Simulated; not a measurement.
# Two attempts at C4H6F8O3Ru (SMILES [OH2]->[Ru]12(<-[OH2])(<-[OH2])(<-[C](F)(F)=[C]->1(F)F)<-[C](F)(F)=[C]->2(F)F)

Aim: energy and forces of C4H6F8O3Ru at r2SCAN-D3(BJ)-ATM/CRENBL (Coulomb fitting set, core potential, accuracy low).

The calculation is run with an electronic-structure code.

1 further run of the same task is left out (set aside as unsound or not needed).

## (1) The molecule

C4H6F8O3Ru: 22 atoms, total charge 0, spin state singlet. As SMILES, `[OH2]->[Ru]12(<-[OH2])(<-[OH2])(<-[C](F)(F)=[C]->1(F)F)<-[C](F)(F)=[C]->2(F)F`. The shape comes from GFN2-xTB, which is rough for such elements, and wasn't checked as a minimum. This is one conformer, not always the lowest.

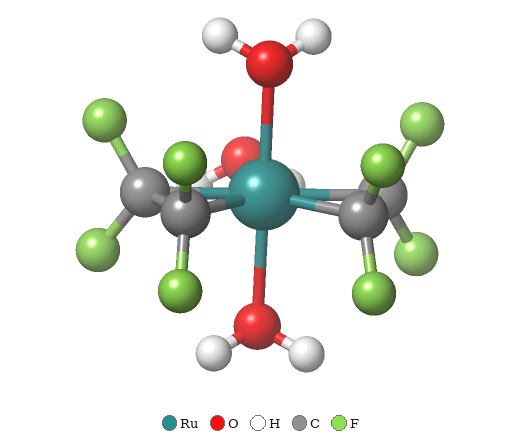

The structure, seen from a chosen angle (ruthenium teal, oxygen red, hydrogen white, carbon grey, fluorine green).

## (2) Try one

File in.yaml:

```yaml
crystal:
  periodic: [false, false, false]
  atoms:
    - symbol: Ru
      position_ang: [-0.007920, 0.080350, -0.032230]
    - symbol: O
      position_ang: [0.198890, -1.951800, -0.998540]
    - symbol: H
      position_ang: [-0.523020, -2.542400, -0.734650]
    - symbol: H
      position_ang: [1.024970, -2.384980, -0.735290]
    - symbol: O
      position_ang: [-0.212350, 2.104720, 0.843930]
    - symbol: H
      position_ang: [-1.048450, 2.535600, 0.616220]
    - symbol: H
      position_ang: [0.514720, 2.696850, 0.604590]
    - symbol: O
      position_ang: [-0.087470, 1.066280, -2.219920]
    - symbol: H
      position_ang: [-0.822080, 0.639160, -2.674640]
    - symbol: H
      position_ang: [0.723310, 0.791710, -2.662790]
    - symbol: C
      position_ang: [1.521320, -0.336040, 1.192180]
    - symbol: F
      position_ang: [1.784850, -1.661230, 1.363620]
    - symbol: F
      position_ang: [1.618360, 0.301870, 2.368950]
    - symbol: C
      position_ang: [1.969930, 0.286690, -0.021380]
    - symbol: F
      position_ang: [2.729500, -0.465070, -0.882310]
    - symbol: F
      position_ang: [2.519860, 1.537070, 0.057320]
    - symbol: C
      position_ang: [-1.443160, -0.627870, 1.171550]
    - symbol: F
      position_ang: [-1.678420, -0.022360, 2.346170]
    - symbol: F
      position_ang: [-1.446650, -1.979110, 1.341260]
    - symbol: C
      position_ang: [-1.988160, -0.102050, -0.048540]
    - symbol: F
      position_ang: [-2.771590, 1.017690, 0.023020]
    - symbol: F
      position_ang: [-2.576440, -0.985070, -0.918530]
basis:
  gaussian:
    orbitals: CRENBL.json
    fitting: {mean_field: def2-universal-jfit.json}
accuracy: low
output: {forces: true}
total_charge: -2
hamiltonian:
  xc: r2scan
  dispersion: d3bjatm
```

The basis set CRENBL is read from a file made from the Basis Set Exchange's data (not shown).

The run is started by

```bash
dft run in.yaml --threads 8 --pin off --max-ram 17400MiB --events-out events.jsonl --progress --plain --runs-dir runs
```

The program printed (excerpt; [...] marks lines left out):

```text
Warning: RAYON_NUM_THREADS=8 ignored (pool sized by the plan → 8); use --threads N
Functional definition: r2SCAN
  name "r2SCAN"
[...]
890 factors; integrals over basis functions are off by at most 3.2e1 eV
[...]
mean field -9847.33113502 eV, -361.8827444513 hartree, gradient 1.3e-5 eV, S^2 0.000000; 7 other end points of the search recorded, 0 dependent functions left out
[...]
reference -9847.33115795 eV, -361.8827452940 hartree; 57, 57 occupied and 247, 247 virtual orbitals, 890 factors
Total energy: -9847.53293353 eV, -361.8901604098 hartree
Atom 0 at    -0.007920     0.080350    -0.032230 Å, force    -0.115035     1.282866    -1.760869 eV/Å
Atom 1 at     0.198890    -1.951800    -0.998540 Å, force    -0.111881     1.063607    -0.327973 eV/Å
Atom 2 at    -0.523020    -2.542400    -0.734650 Å, force    -0.747747    -0.269340     0.367019 eV/Å
Atom 3 at     1.024970    -2.384980    -0.735290 Å, force     0.790597    -0.117092     0.368622 eV/Å
Atom 4 at    -0.212350     2.104720     0.843930 Å, force     0.086723    -0.820371     0.400503 eV/Å
Atom 5 at    -1.048450     2.535600     0.616220 Å, force    -0.614413    -0.029362    -0.485370 eV/Å
Atom 6 at     0.514720     2.696850     0.604590 Å, force     0.607216     0.098669    -0.496687 eV/Å
Atom 7 at    -0.087470     1.066280    -2.219920 Å, force    -0.069998     0.587983     1.711659 eV/Å
Atom 8 at    -0.822080     0.639160    -2.674640 Å, force    -1.426844    -0.419848    -0.713030 eV/Å
Atom 9 at     0.723310     0.791710    -2.662790 Å, force     1.490792    -0.132869    -0.690877 eV/Å
Atom 10 at     1.521320    -0.336040     1.192180 Å, force    -1.743669     0.405420    -2.241096 eV/Å
Atom 11 at     1.784850    -1.661230     1.363620 Å, force     1.175112    -2.790199     0.718564 eV/Å
Atom 12 at     1.618360     0.301870     2.368950 Å, force     0.717723     1.357537     2.864248 eV/Å
Atom 13 at     1.969930     0.286690    -0.021380 Å, force    -1.533023    -0.527242     0.842588 eV/Å
Atom 14 at     2.729500    -0.465070    -0.882310 Å, force     1.855810    -1.389677    -1.615621 eV/Å
Atom 15 at     2.519860     1.537070     0.057320 Å, force     1.580970     2.517102     0.258342 eV/Å
Atom 16 at    -1.443160    -0.627870     1.171550 Å, force     1.661584     0.747665    -2.220816 eV/Å
Atom 17 at    -1.678420    -0.022360     2.346170 Å, force    -1.007093     1.188853     2.853216 eV/Å
Atom 18 at    -1.446650    -1.979110     1.341260 Å, force    -0.619780    -2.970947     0.706324 eV/Å
Atom 19 at    -1.988160    -0.102050    -0.048540 Å, force     1.595375    -0.225871     0.859290 eV/Å
Atom 20 at    -2.771590     1.017690     0.023020 Å, force    -2.042844     2.162264     0.239607 eV/Å
Atom 21 at    -2.576440    -0.985070    -0.918530 Å, force    -1.529573    -1.719149    -1.637642 eV/Å
Dipole moment:     0.050578    -0.522978     0.223301 e Å
```

It took 52 s on 8 threads of Arm Neoverse N1, shared host; peak memory 0.64 GiB.

## (3) Diagnosis

The program ended normally, but the settings are unsound, so its numbers aren't properties of the molecule.

What is wrong: the charge typed isn't that of the species meant. To mend it: charge 0 in place of -2.

## (4) Second attempt

in.yaml: that of step 2 with these lines changed.

```diff
@@ -51,5 +51,2 @@
     fitting: {mean_field: def2-universal-jfit.json}
-accuracy: low
-output: {forces: true}
-total_charge: -2
 hamiltonian:
@@ -57 +54,3 @@
   dispersion: d3bjatm
+accuracy: low
+output: {forces: true}
```

The basis set CRENBL is read from a file made from the Basis Set Exchange's data (not shown).

The run is started by

```bash
dft run in.yaml --threads 8 --pin off --max-ram 17400MiB --events-out events.jsonl --progress --plain --runs-dir runs
```

The program printed (excerpt; [...] marks lines left out):

```text
Warning: RAYON_NUM_THREADS=8 ignored (pool sized by the plan → 8); use --threads N
Functional definition: r2SCAN
  name "r2SCAN"
[...]
890 factors; integrals over basis functions are off by at most 3.2e1 eV
[...]
mean field -9851.49109998 eV, -362.0356203436 hartree, gradient 4.6e-5 eV, S^2 0.000000; 0 other end points of the search recorded, 0 dependent functions left out
[...]
reference -9851.49115730 eV, -362.0356224502 hartree; 56, 56 occupied and 248, 248 virtual orbitals, 890 factors
Total energy: -9851.69293288 eV, -362.0430375660 hartree
Atom 0 at    -0.007920     0.080350    -0.032230 Å, force    -0.072927     0.864238    -1.830284 eV/Å
Atom 1 at     0.198890    -1.951800    -0.998540 Å, force    -0.099979     0.949635     0.229697 eV/Å
Atom 2 at    -0.523020    -2.542400    -0.734650 Å, force    -0.604524    -0.032791     0.092002 eV/Å
[...]
Atom 12 at     1.618360     0.301870     2.368950 Å, force     0.393830     1.059157     2.092783 eV/Å
Atom 13 at     1.969930     0.286690    -0.021380 Å, force    -0.651985    -0.522558     0.792715 eV/Å
Atom 14 at     2.729500    -0.465070    -0.882310 Å, force     1.326992    -1.172474    -1.394039 eV/Å
Atom 15 at     2.519860     1.537070     0.057320 Å, force     0.993110     2.095036     0.153747 eV/Å
Atom 16 at    -1.443160    -0.627870     1.171550 Å, force     0.963606     0.797987    -1.271419 eV/Å
Atom 17 at    -1.678420    -0.022360     2.346170 Å, force    -0.620973     0.960540     2.086354 eV/Å
Atom 18 at    -1.446650    -1.979110     1.341260 Å, force    -0.265755    -2.379969     0.376938 eV/Å
Atom 19 at    -1.988160    -0.102050    -0.048540 Å, force     0.731594    -0.394341     0.797118 eV/Å
Atom 20 at    -2.771590     1.017690     0.023020 Å, force    -1.383820     1.863586     0.142645 eV/Å
Atom 21 at    -2.576440    -0.985070    -0.918530 Å, force    -1.056219    -1.401928    -1.408601 eV/Å
Dipole moment:    -0.014819     0.233942    -1.189993 e Å
```

Run time: 12 s. Hardware: 8 threads of Arm Neoverse N1, shared host; peak memory 0.57 GiB.

## (5) Results

Level: r2SCAN-D3(BJ)-ATM/CRENBL (Coulomb fitting set, core potential, accuracy low).

| quantity | value |
| --- | --- |
| total energy | -362.04304 Eh |
| dipole moment | 5.83 D |
| dispersion energy | -19.47 kJ/mol |
| largest force on an atom | 2.424 eV/Å |

The largest force is 2.42 eV/Å: the shape isn't a stationary point for this species at this level. The accuracy setting is loose, so the last digits carry no meaning.
